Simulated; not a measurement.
# C3H4O3: geometry relaxation

System: C3H4O3, SMILES O=C1OCCO1.
Method: MP2/6-31G*, RHF.

The geometry comes from this level: PBE0-D4/def2-TZVP. Figures and captions count atoms from 1; the log counts them from 0 in places.

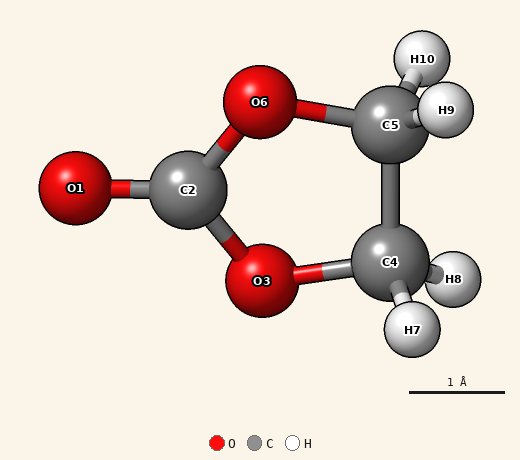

*The input geometry (ball-and-stick view, seen at a tilt; atoms are numbered from 1 in the order of the input).*

Input file
```yaml
crystal:
  periodic: [false, false, false]
  atoms:
    - {symbol: O, position_ang: [-1.451010, -0.478810, 2.201590]}
    - {symbol: C, position_ang: [-0.809830, -0.267220, 1.228740]}
    - {symbol: O, position_ang: [-0.841800, -1.015900, 0.106160]}
    - {symbol: C, position_ang: [0.176270, -0.580640, -0.784680]}
    - {symbol: C, position_ang: [0.512830, 0.808030, -0.260860]}
    - {symbol: O, position_ang: [0.057210, 0.757030, 1.084260]}
    - {symbol: H, position_ang: [1.022300, -1.270050, -0.720380]}
    - {symbol: H, position_ang: [-0.217340, -0.580450, -1.800170]}
    - {symbol: H, position_ang: [1.579100, 1.029830, -0.266000]}
    - {symbol: H, position_ang: [-0.027740, 1.598220, -0.788650]}
basis:
  gaussian: {orbitals: "6-31G*"}
correlation: {method: mp2}
relax: {f_tol: 0.002}
output: {orbitals: {seedname: orbitals}}
```

Run on 1 thread of Arm Neoverse V2, 24 GiB of memory available, shared host.

Command:
```bash
dft run run.yaml --threads 1 --pin off --max-ram 3480MiB --events-out events.jsonl --progress --plain --runs-dir runs
```

Log
```
The last accepted step is kept in runs//last_step.txt (removed where the run ends without a failure and the disk answers)
Functional definition: HF
  name "HF"
  exchange = exact_x
  correlation = 0
these checks for a lower state are left out or cut short: cluster_reference
1045 factors; integrals over basis functions are off by at most 3.2e-4 eV
mean field evaluation 1: about -9261.9360 eV, gradient 4.7e1 eV
mean field evaluation 2: about -9262.0431 eV, gradient 4.7e1 eV
mean field evaluation 4: about -9266.2878 eV, gradient 4.4e0 eV
mean field evaluation 8: about -9266.3541 eV, gradient 4.3e-1 eV
mean field -9266.35574030 eV, -340.5322924944 hartree, gradient 7.1e-6 eV, S^2 0.000000; 0 other end points of the search recorded, 0 dependent functions left out
6 core orbitals not correlated: weight in the atoms' cores, before any rotation towards them, 1.000 or more for the frozen orbitals, at most 0.000 for the correlated occupied ones
reference -9266.35574030 eV, -340.5322924944 hartree; 17, 17 occupied and 75, 75 virtual orbitals, 1045 factors
second order -24.50983586 eV of doubles, -0.00000000 eV of singles
the calculation of the forces begins
relax step   1: F+E_penalty+E_count = -9290.86557616 eV  Δ(F+E_penalty+E_count) = +0.000e0 eV  max|allowed force component| = 1.486e0 eV/Å  Δτ_max = 0.0000 Å  (48 SCF iters, accepted)
these checks for a lower state are left out or cut short: starts, cluster_reference, orbital_swaps, neighbouring_geometries, increment
1045 factors; integrals over basis functions are off by at most 3.3e-4 eV
mean field evaluation 16: about -9266.1351 eV, gradient 2.3e0 eV
mean field -9266.28643480 eV, -340.5297455645 hartree, gradient 8.8e-6 eV, S^2 0.000000; 0 other end points of the search recorded, 0 dependent functions left out
6 core orbitals not correlated: weight in the atoms' cores, before any rotation towards them, 1.000 or more for the frozen orbitals, at most 0.000 for the correlated occupied ones
reference -9266.28643480 eV, -340.5297455645 hartree; 17, 17 occupied and 75, 75 virtual orbitals, 1045 factors
second order -24.61432273 eV of doubles, -0.00000000 eV of singles
the calculation of the forces begins
relax step   2: F+E_penalty+E_count = -9290.90075754 eV  Δ(F+E_penalty+E_count) = -3.518e-2 eV  max|allowed force component| = 2.483e-1 eV/Å  Δτ_max = 0.0224 Å  (46 SCF iters, accepted)
these checks for a lower state are left out or cut short: starts, cluster_reference, orbital_swaps, neighbouring_geometries, increment
1045 factors; integrals over basis functions are off by at most 3.3e-4 eV
mean field -9266.24567166 eV, -340.5282475467 hartree, gradient 8.8e-6 eV, S^2 0.000000; 0 other end points of the search recorded, 0 dependent functions left out
6 core orbitals not correlated: weight in the atoms' cores, before any rotation towards them, 1.000 or more for the frozen orbitals, at most 0.000 for the correlated occupied ones
reference -9266.24567166 eV, -340.5282475467 hartree; 17, 17 occupied and 75, 75 virtual orbitals, 1045 factors
second order -24.66105461 eV of doubles, -0.00000000 eV of singles
the calculation of the forces begins
mean field evaluation 32: about -9266.1100 eV, gradient 4.2e-1 eV
relax step   3: F+E_penalty+E_count = -9290.90672627 eV  Δ(F+E_penalty+E_count) = -5.969e-3 eV  max|allowed force component| = 9.018e-2 eV/Å  Δτ_max = 0.0158 Å  (46 SCF iters, accepted)
these checks for a lower state are left out or cut short: starts, cluster_reference, orbital_swaps, neighbouring_geometries, increment
1045 factors; integrals over basis functions are off by at most 3.3e-4 eV
mean field -9266.23332887 eV, -340.5277939574 hartree, gradient 8.8e-6 eV, S^2 0.000000; 0 other end points of the search recorded, 0 dependent functions left out
6 core orbitals not correlated: weight in the atoms' cores, before any rotation towards them, 1.000 or more for the frozen orbitals, at most 0.000 for the correlated occupied ones
reference -9266.23332887 eV, -340.5277939574 hartree; 17, 17 occupied and 75, 75 virtual orbitals, 1045 factors
second order -24.67519166 eV of doubles, -0.00000000 eV of singles
the calculation of the forces begins
relax step   4: F+E_penalty+E_count = -9290.90852053 eV  Δ(F+E_penalty+E_count) = -1.794e-3 eV  max|allowed force component| = 7.511e-2 eV/Å  Δτ_max = 0.0163 Å  (46 SCF iters, accepted)
these checks for a lower state are left out or cut short: starts, cluster_reference, orbital_swaps, neighbouring_geometries, increment
1045 factors; integrals over basis functions are off by at most 3.3e-4 eV
mean field -9266.22461356 eV, -340.5274736759 hartree, gradient 8.6e-6 eV, S^2 0.000000; 0 other end points of the search recorded, 0 dependent functions left out
6 core orbitals not correlated: weight in the atoms' cores, before any rotation towards them, 1.000 or more for the frozen orbitals, at most 0.000 for the correlated occupied ones
reference -9266.22461356 eV, -340.5274736759 hartree; 17, 17 occupied and 75, 75 virtual orbitals, 1045 factors
second order -24.68564221 eV of doubles, -0.00000000 eV of singles
the calculation of the forces begins
relax step   5: F+E_penalty+E_count = -9290.91025577 eV  Δ(F+E_penalty+E_count) = -1.735e-3 eV  max|allowed force component| = 7.797e-2 eV/Å  Δτ_max = 0.0295 Å  (47 SCF iters, accepted)
these checks for a lower state are left out or cut short: starts, cluster_reference, orbital_swaps, neighbouring_geometries, increment
1045 factors; integrals over basis functions are off by at most 3.3e-4 eV
mean field -9266.23030686 eV, -340.5276829005 hartree, gradient 8.9e-6 eV, S^2 0.000000; 0 other end points of the search recorded, 0 dependent functions left out
6 core orbitals not correlated: weight in the atoms' cores, before any rotation towards them, 1.000 or more for the frozen orbitals, at most 0.000 for the correlated occupied ones
reference -9266.23030686 eV, -340.5276829005 hartree; 17, 17 occupied and 75, 75 virtual orbitals, 1045 factors
second order -24.68049116 eV of doubles, -0.00000000 eV of singles
the calculation of the forces begins
relax step   6: F+E_penalty+E_count = -9290.91079801 eV  Δ(F+E_penalty+E_count) = -5.422e-4 eV  max|allowed force component| = 3.350e-2 eV/Å  Δτ_max = 0.0115 Å  (47 SCF iters, accepted)
these checks for a lower state are left out or cut short: starts, cluster_reference, orbital_swaps, neighbouring_geometries, increment
1045 factors; integrals over basis functions are off by at most 3.3e-4 eV
mean field evaluation 64: about -9266.2356 eV, gradient 3.6e-4 eV
mean field -9266.23556392 eV, -340.5278760942 hartree, gradient 2.1e-6 eV, S^2 0.000000; 0 other end points of the search recorded, 0 dependent functions left out
6 core orbitals not correlated: weight in the atoms' cores, before any rotation towards them, 1.000 or more for the frozen orbitals, at most 0.000 for the correlated occupied ones
reference -9266.23556392 eV, -340.5278760942 hartree; 17, 17 occupied and 75, 75 virtual orbitals, 1045 factors
second order -24.67530293 eV of doubles, -0.00000000 eV of singles
the calculation of the forces begins
relax step   7: F+E_penalty+E_count = -9290.91086685 eV  Δ(F+E_penalty+E_count) = -6.884e-5 eV  max|allowed force component| = 1.195e-3 eV/Å  Δτ_max = 0.0017 Å  (36 SCF iters, accepted)
```

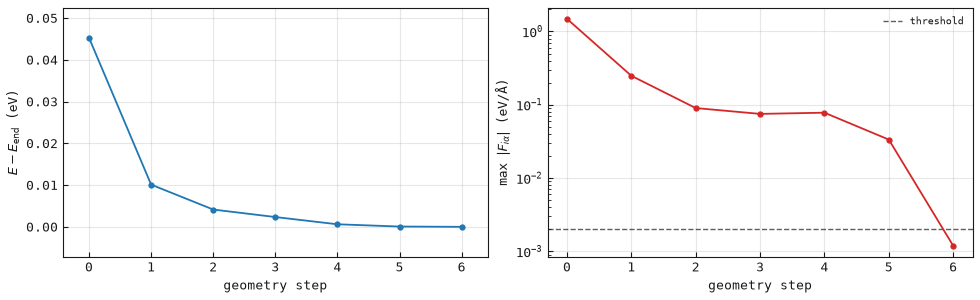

*Progress of the relaxation, step by step (the first geometry is step 0 here and step 1 in the log).*

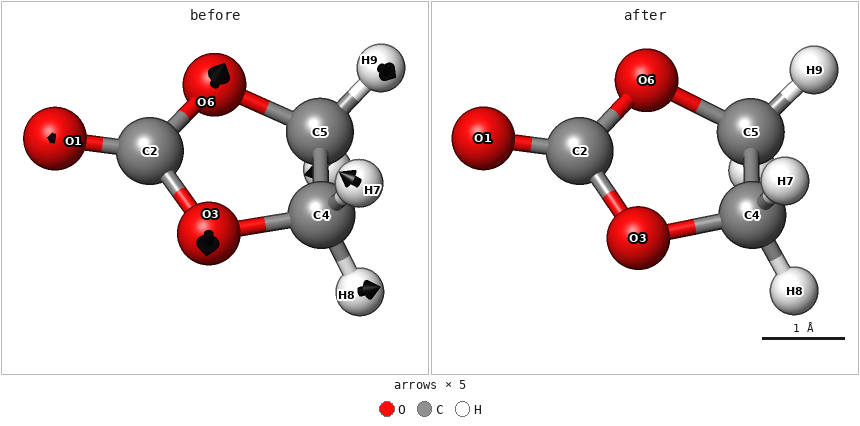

*Before (left) and after (right) the relaxation, at one scale (ball-and-stick view, seen at a tilt). The black arrows give the displacements, magnified 5 times.*

The largest moves after the best rigid fit, 0.085 Å, are those of O3 and O6. Largest moves by element: O 0.085 Å, H 0.061 Å, C 0.011 Å. Distances before and after: C2–O3 1.350 → 1.369 Å, O1–C2 1.184 → 1.201 Å, C5–O6 1.421 → 1.438 Å. The energy falls by 0.045 eV in 6 geometry steps. The largest force component goes from 1.5 to 0.0012 eV/Å. (Atoms are counted from 1 in the order of the input.)

```
these checks for a lower state are left out or cut short: cluster_reference
1045 factors; integrals over basis functions are off by at most 3.3e-4 eV
mean field -9266.23556392 eV, -340.5278760942 hartree, gradient 2.1e-6 eV, S^2 0.000000; 1 other end points of the search recorded, 0 dependent functions left out
6 core orbitals not correlated: weight in the atoms' cores, before any rotation towards them, 1.000 or more for the frozen orbitals, at most 0.000 for the correlated occupied ones
reference -9266.23556392 eV, -340.5278760942 hartree; 17, 17 occupied and 75, 75 virtual orbitals, 1045 factors
second order -24.67530293 eV of doubles, -0.00000000 eV of singles
the calculation of the forces begins
Total energy: -9290.91086685 eV, -341.4346767513 hartree
Atom 0 at    -1.461813    -0.482359     2.217986 Å, force     0.000101    -0.000014    -0.000214 eV/Å
Atom 1 at    -0.811471    -0.267766     1.231223 Å, force     0.000146     0.000175    -0.000042 eV/Å
Atom 2 at    -0.901974    -0.974736     0.062764 Å, force     0.000019    -0.000255     0.000226 eV/Å
Atom 3 at     0.184399    -0.579689    -0.792375 Å, force    -0.000999     0.001138    -0.000611 eV/Å
Atom 4 at     0.516481     0.810978    -0.271069 Å, force     0.001195    -0.001152     0.000387 eV/Å
Atom 5 at     0.128690     0.719572     1.110519 Å, force    -0.000450     0.000161     0.000219 eV/Å
Atom 6 at     1.012723    -1.282672    -0.662145 Å, force     0.000512    -0.000840     0.000604 eV/Å
Atom 7 at    -0.164530    -0.600182    -1.824992 Å, force    -0.000147    -0.000353    -0.000559 eV/Å
Atom 8 at     1.575510     1.065773    -0.315846 Å, force     0.000513     0.000494    -0.000090 eV/Å
Atom 9 at    -0.078024     1.591120    -0.756056 Å, force    -0.000892     0.000647     0.000080 eV/Å
Dipole moment:     0.600978     0.198306    -0.911860 e Å
Checks for a lower state left out: cluster_reference
```

Trajectory as extended XYZ (Å, eV, eV/Å), 7 frames, from step=1 to step=7
```
10
Properties=species:S:1:pos:R:3:forces:R:3 step=1 energy=-9290.86558
O    -1.4510   -0.4788    2.2016   -0.9791  -0.3231   1.4857
C    -0.8098   -0.2672    1.2287    0.4028   0.1329  -0.6113
O    -0.8418   -1.0159    0.1062   -0.3765  -0.5670  -0.4721
C     0.1763   -0.5806   -0.7847    0.3244  -0.0665  -0.3037
C     0.5128    0.8080   -0.2609    0.1230   0.2142  -0.3752
O     0.0572    0.7570    1.0843    0.4663   0.5966   0.3361
H     1.0223   -1.2700   -0.7204    0.0338  -0.0222   0.0021
H    -0.2173   -0.5805   -1.8002   -0.0289  -0.0249  -0.0532
H     1.5791    1.0298   -0.2660    0.0545   0.0332   0.0146
H    -0.0277    1.5982   -0.7886   -0.0202   0.0268  -0.0229
10
Properties=species:S:1:pos:R:3:forces:R:3 step=2 energy=-9290.90076
O    -1.4632   -0.4828    2.2200   -0.1010  -0.0333   0.1532
C    -0.8135   -0.2684    1.2343   -0.0705  -0.0234   0.1069
O    -0.8525   -1.0151    0.0983   -0.2233  -0.2483  -0.1525
C     0.1798   -0.5827   -0.7894    0.1818   0.0428  -0.1487
C     0.5151    0.8120   -0.2650    0.0654   0.0388  -0.2262
O     0.0688    0.7565    1.0908    0.1800   0.2340   0.2182
H     1.0242   -1.2746   -0.7189    0.0053   0.0021   0.0314
H    -0.2098   -0.5857   -1.8078   -0.0168  -0.0117  -0.0046
H     1.5817    1.0384   -0.2738    0.0088   0.0090   0.0168
H    -0.0307    1.6024   -0.7885   -0.0297  -0.0101   0.0056
10
Properties=species:S:1:pos:R:3:forces:R:3 step=3 energy=-9290.90673
O    -1.4662   -0.4838    2.2246    0.0595   0.0196  -0.0902
C    -0.8151   -0.2690    1.2368   -0.0575  -0.0189   0.0870
O    -0.8652   -1.0107    0.0899   -0.0677  -0.0251  -0.0116
C     0.1823   -0.5830   -0.7923    0.0559   0.0673  -0.0251
C     0.5166    0.8137   -0.2682    0.0123  -0.0448  -0.0782
O     0.0824    0.7524    1.0978    0.0335   0.0138   0.0635
H     1.0238   -1.2774   -0.7094   -0.0064   0.0096   0.0277
H    -0.2015   -0.5896   -1.8133    0.0041  -0.0072   0.0119
H     1.5825    1.0453   -0.2820   -0.0136   0.0040   0.0026
H    -0.0396    1.6022   -0.7840   -0.0201  -0.0184   0.0126
10
Properties=species:S:1:pos:R:3:forces:R:3 step=4 energy=-9290.90852
O    -1.4656   -0.4836    2.2237    0.0494   0.0164  -0.0751
C    -0.8148   -0.2689    1.2363   -0.0080  -0.0029   0.0125
O    -0.8766   -1.0024    0.0818    0.0030   0.0511   0.0229
C     0.1837   -0.5824   -0.7932   -0.0077   0.0576   0.0244
C     0.5170    0.8136   -0.2700   -0.0074  -0.0626  -0.0015
O     0.0959    0.7448    1.1028   -0.0119  -0.0539  -0.0097
H     1.0215   -1.2794   -0.6963   -0.0048   0.0084   0.0162
H    -0.1918   -0.5923   -1.8172    0.0134  -0.0084   0.0090
H     1.5813    1.0509   -0.2912   -0.0152   0.0079  -0.0063
H    -0.0506    1.5998   -0.7768   -0.0108  -0.0135   0.0075
10
Properties=species:S:1:pos:R:3:forces:R:3 step=5 energy=-9290.91026
O    -1.4636   -0.4829    2.2206    0.0279   0.0086  -0.0413
C    -0.8130   -0.2683    1.2336    0.0166   0.0071  -0.0280
O    -0.8956   -0.9845    0.0680    0.0569   0.0780   0.0344
C     0.1851   -0.5808   -0.7933   -0.0490   0.0244   0.0412
C     0.5169    0.8124   -0.2717   -0.0116  -0.0444   0.0508
O     0.1194    0.7284    1.1095   -0.0383  -0.0728  -0.0611
H     1.0162   -1.2823   -0.6724   -0.0060   0.0077   0.0013
H    -0.1731   -0.5975   -1.8232    0.0140  -0.0076   0.0069
H     1.5780    1.0611   -0.3084   -0.0134   0.0078  -0.0079
H    -0.0703    1.5944   -0.7628    0.0028  -0.0088   0.0036
10
Properties=species:S:1:pos:R:3:forces:R:3 step=6 energy=-9290.91080
O    -1.4621   -0.4826    2.2187    0.0077   0.0067  -0.0185
C    -0.8122   -0.2676    1.2316    0.0150  -0.0059  -0.0052
O    -0.9016   -0.9764    0.0632    0.0233   0.0335   0.0127
C     0.1847   -0.5798   -0.7927   -0.0190  -0.0013   0.0138
C     0.5167    0.8113   -0.2714   -0.0050  -0.0068   0.0222
O     0.1280    0.7208    1.1109   -0.0196  -0.0256  -0.0283
H     1.0134   -1.2827   -0.6633   -0.0041   0.0033  -0.0008
H    -0.1656   -0.6000   -1.8251    0.0050  -0.0010   0.0045
H     1.5761    1.0654   -0.3151   -0.0065   0.0007  -0.0022
H    -0.0773    1.5917   -0.7568    0.0032  -0.0038   0.0018
10
Properties=species:S:1:pos:R:3:forces:R:3 step=7 energy=-9290.91087
O    -1.4618   -0.4824    2.2180    0.0001   0.0000  -0.0002
C    -0.8115   -0.2678    1.2312    0.0001   0.0002   0.0000
O    -0.9020   -0.9747    0.0628    0.0000  -0.0003   0.0002
C     0.1844   -0.5797   -0.7924   -0.0010   0.0011  -0.0006
C     0.5165    0.8110   -0.2711    0.0012  -0.0012   0.0004
O     0.1287    0.7196    1.1105   -0.0004   0.0002   0.0002
H     1.0127   -1.2827   -0.6621    0.0005  -0.0008   0.0006
H    -0.1645   -0.6002   -1.8250   -0.0001  -0.0004  -0.0006
H     1.5755    1.0658   -0.3158    0.0005   0.0005  -0.0001
H    -0.0780    1.5911   -0.7561   -0.0009   0.0006   0.0001
```

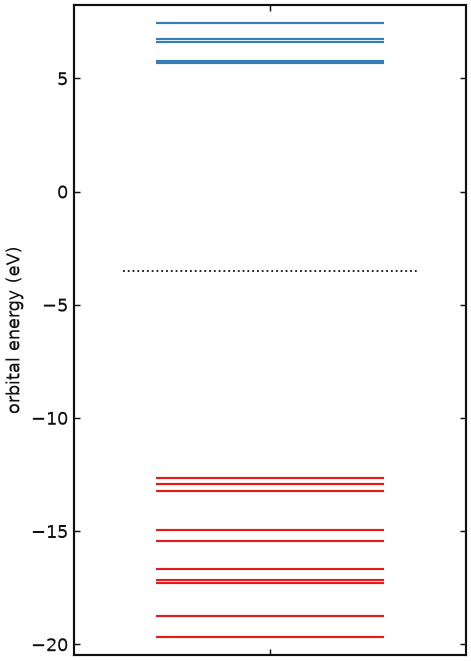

*Orbital energies near the frontier (SCF reference); the dotted line parts filled from empty levels, and levels within 0.02 eV of each other stand side by side.*

Highest filled −12.64 eV, lowest empty 5.67 eV, 18.31 eV apart.

Key numbers

| quantity | value |
| --- | --- |
| outcome | converged |
| total energy | −341.434677 hartree |
| SCF energy | −340.527876 hartree |
| MP2 energy | −341.434677 hartree |
| correlation energy | −0.906801 hartree |
| basis functions | 98 |
| largest force | 0.002 eV/Å |
| SCF solution under orbital rotations | stable |
| HOMO of the SCF reference | −12.64 eV |
| LUMO of the SCF reference | 5.67 eV |
| wall time | 32 s |
| peak memory | 0.23 GiB |
